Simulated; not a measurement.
# A frame of liquid Li2CO3 from 1100 K (120 atoms): geometry optimisation, part 2 of 3

Wanted: the relaxed structure of a frame of liquid Li2CO3 from 1100 K (120 atoms) and its electronic structure.

Kohn-Sham DFT, r2SCAN, PAW (set soft_2), plane waves.

The cell: 20 C, 60 O and 40 Li. The network of bonds at the start is that of the classical potential that made the cell. Only the Γ point is sampled, in a cell whose shortest periodic width is 11 Å.

So far. Step 2 (Single point at the start): The r.m.s. force component of 2.2 eV/Å and the pressure of 4.3 GPa set the starting point.

## Step 3: Relaxation

With the cell held, the atoms are moved downhill towards a nearby minimum.

The input, input.yaml:

```yaml
crystal:
  lattice:
    - [11.10465, 0.0, 0.0]
    - [0.0, 11.10465, 0.0]
    - [0.0, 0.0, 11.10465]
  atoms:
    [... the 120 atom lines of step 2 ...]
kpoints:
  mp_grid: { grid: [1, 1, 1] }
hamiltonian:
  xc: r2scan
scf:
  occupations: { method: fermi_dirac, width: 0.025 }
output:
  forces: true
relax:
  f_tol: 0.03
  max_steps: 200
```

Started as:

```
dft run input.yaml --threads 4 --pin off --max-ram 8192MiB --backend cpu --events-out ev --progress --plain --runs-dir out
```

Numbers of over 12 decimals in the logs are rounded to 6 here.

The program printed:

```text
[...]
Crystal: 120 atoms, lattice volume = 1369.350 Å³
Basis set: ecut = 500 eV, 34697 PW (Γ), exchange–correlation on 324×324×324 points (64 copies of the dense FFT grid, shifted against one another)
Bands: 400, of which v1, the nominal top of the filled ones, is band 280 counted from 1 (279 counted from 0)
Symmetry: 1 space group operations
[...]
k-points: 1
[...]
SCF iter   1: F=—  HF=-47400.141854 eV  |F-HF|=—  |Δ(HF+E_count)|=         —  Δρ=9.27e-3  dr2=1.09e0  dr2_τ=1.22e1  ethr=1.77e-3  ⟨swp⟩=6.0  Hψ=1713  notcnv=0  defer=50
[...]
SCF iter   3: F=—  HF=-47402.219515 eV  |F-HF|=—  |Δ(HF+E_count)|=   1.17e-2  Δρ=1.64e-3  dr2=2.95e-2  dr2_τ=2.51e-3  ethr=2.26e-5  ⟨swp⟩=3.0  Hψ=474  notcnv=0  defer=40
automatic band count: iteration 3 solves 325 bands in place of 400: the levels show a gap, and the empty bands left out lie too high to hold charge; the band table lists the bands solved (type scf.n_extra_bands for more)
SCF iter   4: F=—  HF=-47402.215932 eV  |F-HF|=—  |Δ(HF+E_count)|=   3.58e-3  Δρ=4.82e-4  dr2=3.48e-3  dr2_τ=4.71e-4  ethr=5.27e-6  ⟨swp⟩=2.0  Hψ=472  notcnv=0  defer=40
[...]
SCF iter   7: F=-47402.219391 eV  HF=-47402.219399 eV  |F-HF|=8.79e-6  |Δ(HF+E_count)|=   4.91e-5  Δρ=4.10e-5  dr2=1.86e-5  dr2_τ=2.63e-6  ethr=4.02e-9  ⟨swp⟩=4.0  Hψ=1071  notcnv=0
SCF 1 converged in 7 iterations: F = -47402.219391 eV  dr2 = 1.86e-5
[...]
relax step   1: F+E_penalty+E_count = -47402.21939061 eV  Δ(F+E_penalty+E_count) = +0.000e0 eV  max|allowed force component| = 8.787e0 eV/Å  Δτ_max = 0.0000 Å  (7 SCF iters, dr2 threshold 2.25e-5 eV, accepted)
[... from here on, the SCF cycles and remarks between the steps are left out ...]
relax step   2: F+E_penalty+E_count = -47414.80220778 eV  Δ(F+E_penalty+E_count) = -1.258e1 eV  max|allowed force component| = 3.799e0 eV/Å  Δτ_max = 0.1947 Å  (7 SCF iters, dr2 threshold 1.00e-4 eV, accepted)
relax step   3: F+E_penalty+E_count = -47419.20331215 eV  Δ(F+E_penalty+E_count) = -4.401e0 eV  max|allowed force component| = 2.571e0 eV/Å  Δτ_max = 0.2000 Å  (7 SCF iters, dr2 threshold 1.00e-4 eV, accepted)
relax step   4: F+E_penalty+E_count = -47422.21482556 eV  Δ(F+E_penalty+E_count) = -3.012e0 eV  max|allowed force component| = 1.013e0 eV/Å  Δτ_max = 0.1968 Å  (7 SCF iters, dr2 threshold 1.00e-4 eV, accepted)
relax step   5: F+E_penalty+E_count = -47423.49250756 eV  Δ(F+E_penalty+E_count) = -1.278e0 eV  max|allowed force component| = 8.398e-1 eV/Å  Δτ_max = 0.1923 Å  (7 SCF iters, dr2 threshold 1.00e-4 eV, accepted)
relax step   6: F+E_penalty+E_count = -47424.37755635 eV  Δ(F+E_penalty+E_count) = -8.850e-1 eV  max|allowed force component| = 1.031e0 eV/Å  Δτ_max = 0.1923 Å  (7 SCF iters, dr2 threshold 1.00e-4 eV, accepted)
relax step   7: F+E_penalty+E_count = -47425.19300106 eV  Δ(F+E_penalty+E_count) = -8.154e-1 eV  max|allowed force component| = 9.622e-1 eV/Å  Δτ_max = 0.2000 Å  (7 SCF iters, dr2 threshold 1.00e-4 eV, accepted)
relax step   8: F+E_penalty+E_count = -47425.96952125 eV  Δ(F+E_penalty+E_count) = -7.765e-1 eV  max|allowed force component| = 4.646e-1 eV/Å  Δτ_max = 0.1952 Å  (7 SCF iters, dr2 threshold 1.00e-4 eV, accepted)
relax step   9: F+E_penalty+E_count = -47426.58224242 eV  Δ(F+E_penalty+E_count) = -6.127e-1 eV  max|allowed force component| = 5.972e-1 eV/Å  Δτ_max = 0.1946 Å  (7 SCF iters, dr2 threshold 5.03e-5 eV, accepted)
relax step  10: F+E_penalty+E_count = -47427.13964204 eV  Δ(F+E_penalty+E_count) = -5.574e-1 eV  max|allowed force component| = 6.572e-1 eV/Å  Δτ_max = 0.2000 Å  (7 SCF iters, dr2 threshold 8.31e-5 eV, accepted)
relax step  11: F+E_penalty+E_count = -47427.61189574 eV  Δ(F+E_penalty+E_count) = -4.723e-1 eV  max|allowed force component| = 5.748e-1 eV/Å  Δτ_max = 0.1931 Å  (7 SCF iters, dr2 threshold 1.00e-4 eV, accepted)
relax step  12: F+E_penalty+E_count = -47428.05367268 eV  Δ(F+E_penalty+E_count) = -4.418e-1 eV  max|allowed force component| = 4.453e-1 eV/Å  Δτ_max = 0.2000 Å  (7 SCF iters, dr2 threshold 1.00e-4 eV, accepted)
relax step  13: F+E_penalty+E_count = -47428.32621120 eV  Δ(F+E_penalty+E_count) = -2.725e-1 eV  max|allowed force component| = 3.527e-1 eV/Å  Δτ_max = 0.1965 Å  (7 SCF iters, dr2 threshold 1.00e-4 eV, accepted)
relax step  14: F+E_penalty+E_count = -47428.53862147 eV  Δ(F+E_penalty+E_count) = -2.124e-1 eV  max|allowed force component| = 2.735e-1 eV/Å  Δτ_max = 0.2000 Å  (7 SCF iters, dr2 threshold 7.47e-5 eV, accepted)
relax step  15: F+E_penalty+E_count = -47428.69272400 eV  Δ(F+E_penalty+E_count) = -1.541e-1 eV  max|allowed force component| = 8.122e-1 eV/Å  Δτ_max = 0.1952 Å  (7 SCF iters, dr2 threshold 4.50e-5 eV, accepted)
relax step  16: F+E_penalty+E_count = -47428.82418102 eV  Δ(F+E_penalty+E_count) = -1.315e-1 eV  max|allowed force component| = 6.752e-1 eV/Å  Δτ_max = 0.2000 Å  (6 SCF iters, dr2 threshold 1.00e-4 eV, accepted)
[...]
relax step  38: F+E_penalty+E_count = -47429.83163256 eV  Δ(F+E_penalty+E_count) = -1.294e-2 eV  max|allowed force component| = 5.950e-2 eV/Å  Δτ_max = 0.1000 Å  (9 SCF iters, accepted)
[...]
relax step  42: F+E_penalty+E_count = -47429.89175588 eV  Δ(F+E_penalty+E_count) = -1.303e-2 eV  max|allowed force component| = 1.050e-1 eV/Å  Δτ_max = 0.1946 Å  (9 SCF iters, accepted)
relax step  43: F+E_penalty+E_count = -47429.90878793 eV  Δ(F+E_penalty+E_count) = -1.703e-2 eV  max|allowed force component| = 8.375e-2 eV/Å  Δτ_max = 0.2000 Å  (10 SCF iters, accepted)
[...]
relax step  48: F+E_penalty+E_count = -47429.95029183 eV  Δ(F+E_penalty+E_count) = -3.994e-3 eV  max|allowed force component| = 2.012e-1 eV/Å  Δτ_max = 0.2000 Å  (7 SCF iters, dr2 threshold 4.04e-5 eV, accepted)
relax step  49: F+E_penalty+E_count = -47429.96356878 eV  Δ(F+E_penalty+E_count) = -1.328e-2 eV  max|allowed force component| = 1.050e-1 eV/Å  Δτ_max = 0.2000 Å  (7 SCF iters, dr2 threshold 1.77e-5 eV, accepted)
relax step  50: F+E_penalty+E_count = -47429.96445520 eV  Δ(F+E_penalty+E_count) = -8.864e-4 eV  max|allowed force component| = 2.401e-1 eV/Å  Δτ_max = 0.1951 Å  (8 SCF iters, dr2 threshold 3.01e-6 eV, accepted)
relax step  51: F+E_penalty+E_count = -47429.98886240 eV  Δ(F+E_penalty+E_count) = -2.441e-2 eV  max|allowed force component| = 8.209e-2 eV/Å  Δτ_max = 0.2000 Å  (7 SCF iters, dr2 threshold 1.57e-5 eV, accepted)
relax step  52: F+E_penalty+E_count = -47430.00032558 eV  Δ(F+E_penalty+E_count) = -1.146e-2 eV  max|allowed force component| = 2.684e-2 eV/Å  Δτ_max = 0.1648 Å  (9 SCF iters, accepted)
relax step  53: F+E_penalty+E_count = -47429.98537592 eV  Δ(F+E_penalty+E_count) = +1.495e-2 eV  max|allowed force component| = 2.196e-1 eV/Å  Δτ_max = 0.1953 Å  (9 SCF iters, rejected (line search))
relax step  54: F+E_penalty+E_count = -47430.00138382 eV  Δ(F+E_penalty+E_count) = -1.058e-3 eV  max|allowed force component| = 8.024e-2 eV/Å  Δτ_max = 0.0504 Å  (9 SCF iters, accepted)
relax step  55: F+E_penalty+E_count = -47430.00657068 eV  Δ(F+E_penalty+E_count) = -5.187e-3 eV  max|allowed force component| = 1.081e-2 eV/Å  Δτ_max = 0.0723 Å  (8 SCF iters, accepted)
relax step  56: F+E_penalty+E_count = -47430.00707370 eV  Δ(F+E_penalty+E_count) = -5.030e-4 eV  max|allowed force component| = 4.131e-2 eV/Å  Δτ_max = 0.0378 Å  (8 SCF iters, accepted)
relax step  57: F+E_penalty+E_count = -47430.00746973 eV  Δ(F+E_penalty+E_count) = -3.960e-4 eV  max|allowed force component| = 4.426e-2 eV/Å  Δτ_max = 0.0220 Å  (7 SCF iters, accepted)
relax step  58: F+E_penalty+E_count = -47430.00805579 eV  Δ(F+E_penalty+E_count) = -5.861e-4 eV  max|allowed force component| = 2.992e-2 eV/Å  Δτ_max = 0.0164 Å  (5 SCF iters, dr2 threshold 1.96e-6 eV, accepted)
relax step  59: F+E_penalty+E_count = -47430.00805628 eV  Δ(F+E_penalty+E_count) = -4.887e-7 eV  max|allowed force component| = 3.027e-2 eV/Å  Δτ_max = 0.0000 Å  (4 SCF iters, accepted)
relax step  60: F+E_penalty+E_count = -47430.01542392 eV  Δ(F+E_penalty+E_count) = -7.368e-3 eV  max|allowed force component| = 9.845e-2 eV/Å  Δτ_max = 0.2000 Å  (9 SCF iters, accepted)
relax step  61: F+E_penalty+E_count = -47430.02085549 eV  Δ(F+E_penalty+E_count) = -5.432e-3 eV  max|allowed force component| = 2.555e-1 eV/Å  Δτ_max = 0.0676 Å  (6 SCF iters, dr2 threshold 9.69e-6 eV, accepted)
relax step  62: F+E_penalty+E_count = -47430.02574127 eV  Δ(F+E_penalty+E_count) = -4.886e-3 eV  max|allowed force component| = 5.460e-1 eV/Å  Δτ_max = 0.1036 Å  (6 SCF iters, dr2 threshold 6.53e-5 eV, accepted)
relax step  63: F+E_penalty+E_count = -47430.05387230 eV  Δ(F+E_penalty+E_count) = -2.813e-2 eV  max|allowed force component| = 8.087e-2 eV/Å  Δτ_max = 0.2000 Å  (6 SCF iters, dr2 threshold 1.00e-4 eV, accepted)
relax step  64: F+E_penalty+E_count = -47430.06340320 eV  Δ(F+E_penalty+E_count) = -9.531e-3 eV  max|allowed force component| = 4.197e-2 eV/Å  Δτ_max = 0.1511 Å  (9 SCF iters, accepted)
relax step  65: F+E_penalty+E_count = -47430.06488541 eV  Δ(F+E_penalty+E_count) = -1.482e-3 eV  max|allowed force component| = 1.463e-2 eV/Å  Δτ_max = 0.0246 Å  (8 SCF iters, accepted)
[...]
SCF iter   2: F=-47430.064885 eV  HF=-47430.064885 eV  |F-HF|=3.88e-9  |Δ(HF+E_count)|=   5.53e-9  Δρ=5.15e-7  dr2=3.33e-9  dr2_τ=2.60e-10  ethr=1.93e-12  ⟨swp⟩=3.0  Hψ=859  notcnv=0
SCF 66 converged in 2 iterations: F = -47430.064885 eV  dr2 = 3.33e-9
SCF converged after 2 iterations
Free energy (F): -47430.064885 eV
[...]
Internal energy: -47430.064885 eV  (E = F + TS)
E sigma→0 (E₀):  -47430.064885 eV
Fermi energy:    3.701495 eV
[...]
--- Forces (eV/Å), atoms counted from 1 ---
  atom   1  C     -0.00376714     0.00159851     0.00279240
  atom   2  O     -0.00000405    -0.00335051     0.00022346
  atom   3  O      0.00199295    -0.00161488     0.00047224
  atom   4  O     -0.00053141     0.00142590    -0.00094445
  atom   5  C      0.00127762     0.00421292     0.00002431
  atom   6  O     -0.00122907    -0.00130219     0.00089729
  atom   7  O     -0.00225121     0.00120230     0.00062599
  atom   8  O     -0.00357342    -0.00083885    -0.00145221
  atom   9  C     -0.00017873     0.00032942    -0.00172154
  atom  10  O      0.00355762     0.00195440    -0.00281726
  atom  11  O     -0.00057774    -0.00065419     0.00322576
  atom  12  O     -0.00695105     0.00071425     0.00986113
  atom  13  C     -0.00417931    -0.00194669    -0.00422581
  atom  14  O     -0.00081652     0.00067400     0.00177384
[...]
atom 119  Li    -0.00041181    -0.00049126     0.00191647
  atom 120  Li     0.00145909    -0.00322782     0.00087940
  max |Σ_I F_I| component: 3.12e-4 eV/Å
--- Relaxed structure (65 steps of the walk, 63 accepted, 0 SCFs on fresh bases) ---
  F+E_penalty+E_count = -47430.06488541 eV   max|allowed force component| = 1.463e-2 eV/Å
  atoms:
    - { symbol: C, position: [0.488395, 0.818511, 0.391326] }
    - { symbol: O, position: [0.561630, 0.872862, 0.317572] }
    - { symbol: O, position: [0.377696, 0.852925, 0.392420] }
    - { symbol: O, position: [0.526890, 0.732167, 0.456562] }
[...]
- { symbol: Li, position: [0.852240, 0.800134, 0.852817] }
```

Elapsed: 17 min, on 4 threads of Intel Xeon Platinum 8488C (Sapphire Rapids), shared host; peak memory 3.6 GiB.

Step by step (22 of 65):

```csv
step,energy less that of the first step (eV),largest force component (eV/Å)
1,0.0000,8.7870
4,-19.9954,1.0134
7,-22.9736,0.9622
10,-24.9203,0.6572
13,-26.1068,0.3527
16,-26.6048,0.6752
19,-26.9337,0.1486
22,-27.1089,0.4660
25,-27.3923,0.1625
28,-27.4968,0.3230
31,-27.5682,0.0459
35,-27.5912,0.0804
38,-27.6122,0.0595
41,-27.6593,0.0953
44,-27.7047,0.1967
47,-27.7269,0.3045
50,-27.7451,0.2401
53,-27.7660,0.2196
56,-27.7877,0.0413
59,-27.7887,0.0303
62,-27.8063,0.5460
65,-27.8455,0.0146
```

Relaxation steps 36, 53 were tried and not accepted.

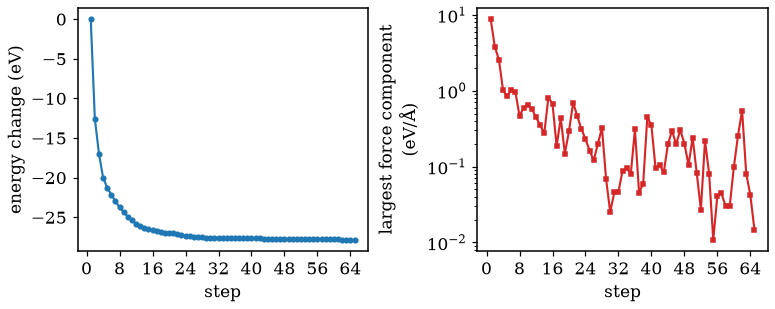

Energy and largest force along the relaxation.

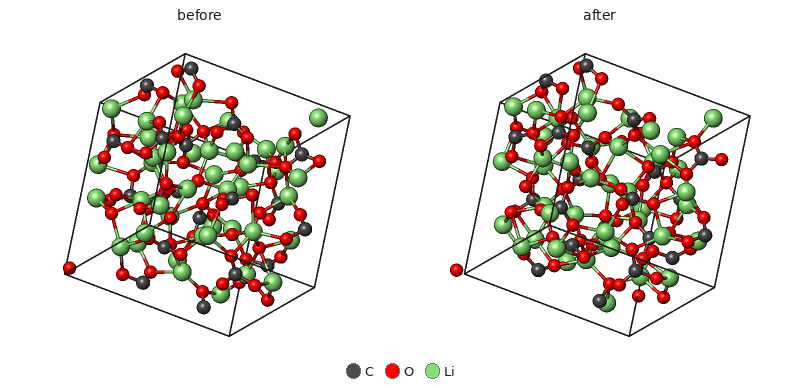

Before and after, at one scale. Bonds to atoms that aren't drawn are left out.

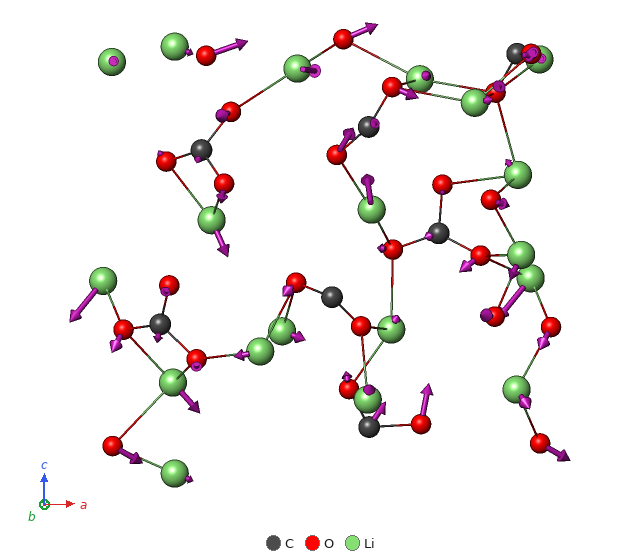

Displacements in the relaxation, scaled; the longest in the cell stands for 1.85 Å. Drawn is a slice 4 Å thick, seen along the normal of the ac plane. Bonds to atoms that aren't drawn are left out.

The atoms that moved most (Å):

```csv
atom,dx,dy,dz,length
Li107,-0.042,1.588,0.945,1.848
Li92,1.146,-0.550,-1.203,1.750
O16,-0.759,0.520,-1.440,1.709
Li89,-1.045,-0.638,-1.172,1.695
O15,1.034,-0.861,-0.742,1.536
Li116,0.732,1.299,-0.204,1.505
Li105,1.177,0.864,0.039,1.461
O48,0.580,1.103,0.732,1.445
```

The relaxation changed the energy by -232 meV/atom, and atoms moved by 0.80 Å r.m.s., 1.8 Å at most.

## Step 4: Local order after relaxation

Bonds before and after, by the cutoffs listed below:

```csv
pair,bonds before,bonds after,mean before (Å),mean after (Å),spread before (Å),spread after (Å)
O-Li,164,160,2.145,2.018,0.181,0.097
O-C,60,60,1.266,1.290,0.046,0.012
```

Density 1.79 g/cm³, 11.41 Å³ an atom.

Pair distribution functions g(r), in bins of 0.2 Å:

```csv
r (Å),total,O-O,O-Li,O-C,Li-Li,Li-C,C-C
1.20,2.14,0.00,0.00,12.85,0.00,0.00,0.00
1.40,0.60,0.00,0.00,3.62,0.00,0.00,0.00
1.60,0.00,0.00,0.00,0.00,0.00,0.00,0.00
1.80,0.22,0.00,0.65,0.00,0.00,0.00,0.00
2.00,2.37,0.00,7.10,0.00,0.00,0.00,0.00
2.20,1.31,3.65,1.16,0.00,0.00,0.13,0.00
2.40,0.28,0.00,0.08,0.00,0.00,2.27,0.00
2.60,0.37,0.00,0.16,0.00,0.82,1.99,0.00
2.80,0.78,0.34,0.31,0.17,1.65,3.46,0.00
3.00,1.13,1.30,0.58,0.20,1.65,3.57,0.00
3.20,0.95,1.57,0.74,0.30,1.46,0.76,0.53
3.40,1.17,1.89,0.97,1.09,1.43,0.24,0.46
3.60,1.14,1.26,1.16,1.65,1.06,0.31,0.43
3.80,0.96,0.52,1.42,1.42,0.56,0.38,0.74
4.00,1.18,0.74,1.56,1.58,1.23,0.48,0.69
4.20,1.02,0.58,1.04,1.89,0.77,0.70,1.86
4.40,0.93,0.79,0.82,1.31,0.84,0.67,2.36
4.60,0.96,0.96,0.90,0.84,0.94,1.00,2.45
4.80,1.06,1.28,0.96,0.79,0.97,1.09,2.02
5.00,1.13,1.46,0.97,0.98,1.08,0.98,1.65
5.20,1.00,1.25,0.89,0.81,1.01,1.03,1.32
5.40,1.00,1.16,0.73,1.04,1.28,1.21,0.66
```

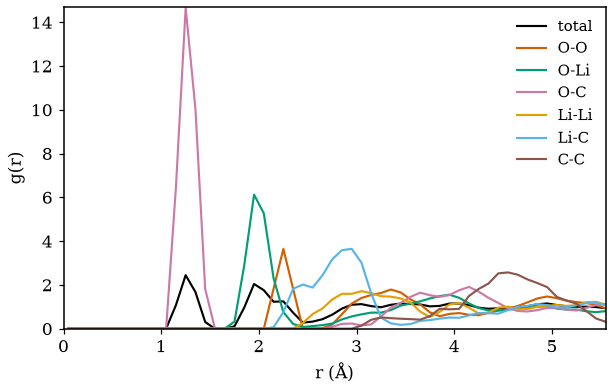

Pair distribution functions, lightly smoothed.

Bonds by pair of elements; cutoffs follow the first minimum of g(r), held within bounds set by covalent radii, and pairs that aren't listed don't count as bonded:

```csv
pair A-B,cutoff (Å),bonds,mean length (Å),spread (Å),shortest (Å),B about A,A about B
O-Li,2.48,160,2.02,0.097,1.83,2.67,4
O-C,1.73,60,1.29,0.012,1.27,1,3
```

How many atoms have how many bonded neighbours:

```csv
element,mean,3,4,5
C,3,20,0,0
Li,4,5,30,5
O,3.67,21,38,1
```

Bond angles (no mean is given where the spread exceeds 20°):

```csv
angle,count,mean (°),spread (°)
O-Li-O,245,-,-
C-O-Li,160,-,-
Li-O-Li,141,-,-
O-C-O,60,120,1.8
```

Bond length by coordination (bonds to H left out):

```csv
element,coordination,atoms,mean bond length (Å)
Li,3,5,1.93
Li,4,30,2.02
Li,5,5,2.08
O,3,21,1.74
O,4,38,1.85
O,5,1,1.98
```

Counting bonds as in the table, all C atoms have 3, 75 % of Li atoms have 4 and 63 % of O atoms have 4 bonded neighbours.

[end of part 2 of 3]

[Logs are printed without paths, hosts, clocks, repeated set-up lines and the standing remarks that a program may print on its own settings, such as how far it seeks lower states.]

[Hosts, paths, dates, database ids (printed as entryN), source tags and the programs' standing remarks are cut or masked in the printed files.]
